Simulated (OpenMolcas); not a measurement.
**GeSe (Germanium monoselenide) at 6 levels**

We compute a comparison of 6 runs (B3LYP/6-31G*, BHLYP/aug-cc-pVTZ, M06-L/aug-cc-pVTZ, PBE/aug-cc-pVTZ, r2SCAN/aug-cc-pVTZ, MP2/aug-cc-pVTZ) of GeSe (Germanium monoselenide). 

The results are computed with OpenMolcas 26.06.

## 1. Starting point

The species is GeSe (2 atoms), meant as a singlet with charge 0. SMILES: `[Ge-]#[Se+]`. The Ge1–Se2 distance was set to 2.455 Å, away from the relaxed value.

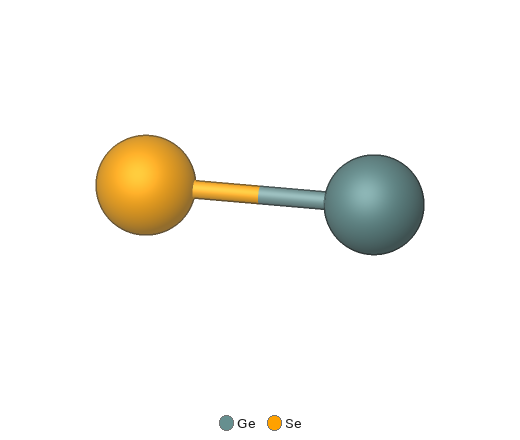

The structure, seen from a chosen angle (germanium teal, selenium orange).

## 2. The energy at B3LYP/6-31G(d) (Cartesian functions) (run 1)

The input, test.inp:

```
>>> EXPORT MOLCAS_PRINT=2

&GATEWAY
  BasLib=$CurrDir
  Coord
  2
  angstrom
  Ge       0.000000       0.000000      -0.320171
  Se       0.000000       0.000000       2.134629
  Basis=6-31Gs
  Group=NoSym

&SEWARD
  GridInput
  Grid=UltraFine
  End of Grid

&SCF
  KSDFT=B3LYP
  Thresholds=1e-10 1e-07 1e-07 1e-05
  PrOrbitals=1 2
```

The basis set 6-31G* is read from a file made from the Basis Set Exchange's data (not shown).

Started as:

```sh
$ export MOLCAS_MEM=1860
$ pymolcas test.inp > test.log
```

Standard output:

```text
--- Start Module: gateway ---
[...]
--- Stop Module: gateway /rc=_RC_ALL_IS_WELL_ ---
--- Start Module: seward ---
[...]
      Basis functions           70
--- Stop Module: seward /rc=_RC_ALL_IS_WELL_ ---
[...]
--- Start Module: scf ---
[...]
       Convergence after  16 Iterations
[...]
::    Total KS-DFT energy                           -4478.0875670311
[...]
      Total spin, S                                     0.0000000000
[...]
      Total electronic charge=   66.000000
      Total            charge=   -0.000000
[...]
      Dipole Moment (debye):
      Origin of the operator (angstrom)=    0.0000    0.0000    0.9551
                   X= -4.1425E-15               Y= -5.6991E-15               Z= -2.9783E+00           Total=  2.9783E+00
      Quadrupole Moment (debye*angstrom):
[...]
--- Stop Module: scf /rc=_RC_ALL_IS_WELL_ ---
[...]
```

Run time: 7.8 s. Hardware: 1 thread of Arm Neoverse V1, shared host; peak memory 0.42 GiB.

## 3. A single-point energy at BHLYP/aug-cc-pVTZ (run 2)

The input, coord.xyz:

```xyz
2

Ge     0.000000     0.000000    -0.320171
Se     0.000000     0.000000     2.134629
```

The input, calc.input:

```
&GATEWAY
BasLib=$CurrDir
Coord=coord.xyz
Basis=aug-cc-pVTZ
Group=NoSym
&SEWARD
GridInput
Grid=UltraFine
End of Grid
&SCF
KSDFT=HYB_GGA_XC_BHANDHLYP
Thresholds=1e-10 1e-07 1e-07 1e-05
PrOrbitals=1 2
```

The basis set aug-cc-pVTZ is read from a file made from the Basis Set Exchange's data (not shown).

Started as:

```sh
$ export MOLCAS_MEM=1860
$ pymolcas calc.input > calc.log
```

Standard output:

```text
--- Start Module: gateway ---
[...]
--- Stop Module: gateway /rc=_RC_ALL_IS_WELL_ ---
--- Start Module: seward ---
[...]
      Basis functions          118
--- Stop Module: seward /rc=_RC_ALL_IS_WELL_ ---
[...]
--- Start Module: scf ---
[...]
       Convergence after  15 Iterations
[...]
::    Total KS-DFT energy                           -4478.6150552970
[...]
      Total spin, S                                     0.0000000000
[...]
      Total electronic charge=   66.000000
      Total            charge=   -0.000000
[...]
      Dipole Moment (debye):
      Origin of the operator (angstrom)=    0.0000    0.0000    0.9551
                   X=  9.4996E-15               Y=  7.2081E-15               Z= -3.6497E+00           Total=  3.6497E+00
      Quadrupole Moment (debye*angstrom):
[...]
--- Stop Module: scf /rc=_RC_ALL_IS_WELL_ ---
[...]
```

Wall time 25 s (1 thread of Arm Neoverse V1, shared host); peak memory 0.74 GiB.

Runs 3 to 4 aren't shown in full; the table further down has their settings and results.

## 4. The energy at r2SCAN/aug-cc-pVTZ (run 5)

The input, test.input:

```
&GATEWAY
BasLib=$CurrDir
BasisSet
Ge.aug-cc-pVTZ....
Ge1 0.000000 0.000000 -0.320171 angstrom
End of Basis
BasisSet
Se.aug-cc-pVTZ....
Se2 0.000000 0.000000 2.134629 angstrom
End of Basis
&SEWARD
GridInput
Grid=UltraFine
End of Grid
&SCF
KSDFT=2
1.0 MGGA_X_R2SCAN
1.0 MGGA_C_R2SCAN
Thresholds=1e-10 1e-07 1e-07 1e-05
PrOrbitals=1 2
```

The basis set aug-cc-pVTZ is read from a file made from the Basis Set Exchange's data (not shown).

Started as:

```sh
$ export MOLCAS_MEM=1860
$ pymolcas test.input > test.log
```

Standard output:

```text
--- Start Module: gateway ---
[...]
--- Stop Module: gateway /rc=_RC_ALL_IS_WELL_ ---
--- Start Module: seward ---
[...]
      Basis functions          118
--- Stop Module: seward /rc=_RC_ALL_IS_WELL_ ---
[...]
--- Start Module: scf ---
[...]
       Convergence after  17 Iterations
[...]
::    Total KS-DFT energy                           -4478.6278126227
[...]
      Total spin, S                                     0.0000000000
[...]
      Total electronic charge=   66.000000
      Total            charge=   -0.000000
[...]
      Dipole Moment (debye):
      Origin of the operator (angstrom)=    0.0000    0.0000    0.9551
                   X=  7.8963E-15               Y= -8.5752E-15               Z= -2.9067E+00           Total=  2.9067E+00
      Quadrupole Moment (debye*angstrom):
[...]
--- Stop Module: scf /rc=_RC_ALL_IS_WELL_ ---
[...]
```

Run time: 35 s. Hardware: 1 thread of Arm Neoverse V1, shared host; peak memory 0.74 GiB.

## 5. The energy at MP2/aug-cc-pVTZ (run 6)

The input, mol.input:

```
>>> EXPORT MOLCAS_PRINT=2
&GATEWAY
BASLIB=$CurrDir
COORD
2
angstrom
Ge       0.000000       0.000000      -0.320171
Se       0.000000       0.000000       2.134629
BASIS=aug-cc-pVTZ
GROUP=NoSym
&SEWARD
&SCF
THRESHOLDS=1e-10 1e-07 1e-07 1e-05
PRORBITALS=0
&MBPT2
FROZEN=18
```

The basis set aug-cc-pVTZ is read from a file made from the Basis Set Exchange's data (not shown).

Started as:

```sh
$ export MOLCAS_MEM=1860
$ pymolcas mol.input > mol.log
```

Standard output:

```text
--- Start Module: gateway ---
[...]
--- Stop Module: gateway /rc=_RC_ALL_IS_WELL_ ---
[...]
      Basis functions          118
[...]
--- Start Module: scf ---
[...]
       Convergence after  16 Iterations
[...]
::    Total SCF energy                              -4475.2999149053
[...]
      Total spin, S                                     0.0000000000
[...]
      Total electronic charge=   66.000000
      Total            charge=   -0.000000
[...]
      Dipole Moment (debye):
      Origin of the operator (angstrom)=    0.0000    0.0000    0.9551
                   X=  1.1949E-14               Y= -4.8846E-15               Z= -4.3733E+00           Total=  4.3733E+00
      Quadrupole Moment (debye*angstrom):
[...]
--- Stop Module: scf /rc=_RC_ALL_IS_WELL_ ---
[...]
--- Start Module: mbpt2 ---
[...]
WARNING!
Default frozen orbitals as non valence orbitals is overwritten by user input.
Default values:  28
[...]
       Reference weight ( Cref**2 )         =        0.84054
::    Total MBPT2 energy                            -4475.6892030687
[...]
      Total MBPT2 calculations                           0.45      0.55
--- Stop Module: mbpt2 /rc=_RC_ALL_IS_WELL_ ---
[...]
```

Wall time 13 s (1 thread of Arm Neoverse V1, shared host); peak memory 0.74 GiB.

## 6. All runs side by side

```
run                               level  Cartesian functions  integration grid   energy (Eh)  dipole moment (D) of the reference  HOMO energy (eV)  LUMO energy (eV)  wall time
  1  B3LYP/6-31G* (Cartesian functions)                  yes         UltraFine  -4478.087567                                2.98             -6.69             -3.28      7.8 s
  2                   BHLYP/aug-cc-pVTZ                   no         UltraFine  -4478.615055                                3.65             -7.64             -2.43       25 s
  3                   M06-L/aug-cc-pVTZ                   no         UltraFine  -4478.516782                                2.87             -5.99             -3.51       37 s
  4                     PBE/aug-cc-pVTZ                   no         UltraFine  -4477.987623                                2.78             -6.07             -3.79       27 s
  5                  r2SCAN/aug-cc-pVTZ                   no         UltraFine  -4478.627813                                2.91             -6.31             -3.79       35 s
  6                     MP2/aug-cc-pVTZ                   no                 –  -4475.689203                                4.37             -8.80             -0.56       13 s
```

## 7. Outcome

```
                                           quantity           value
                                run 6: total energy  -4475.68920 Eh
          run 6: dipole moment (mean-field density)          4.37 D
         run 6: HOMO energy (Hartree–Fock orbitals)        -8.80 eV
         run 6: LUMO energy (Hartree–Fock orbitals)        -0.56 eV
       run 6: HOMO–LUMO gap (Hartree–Fock orbitals)         8.24 eV
run 6: correlation energy (18 core orbitals frozen)      -389.3 mEh
```

Over runs 1, 2, 3, 4, 5 the dipole moment (its size) runs from 2.78 D (PBE/aug-cc-pVTZ) to 3.65 D (BHLYP/aug-cc-pVTZ). Over runs 1, 2, 3, 4, 5 the HOMO–LUMO gap runs from 2.27 eV (PBE/aug-cc-pVTZ) to 5.21 eV (BHLYP/aug-cc-pVTZ). Totals of different functionals can't be ranked against each other. All runs together took 2.4 min, the longest 37 s.
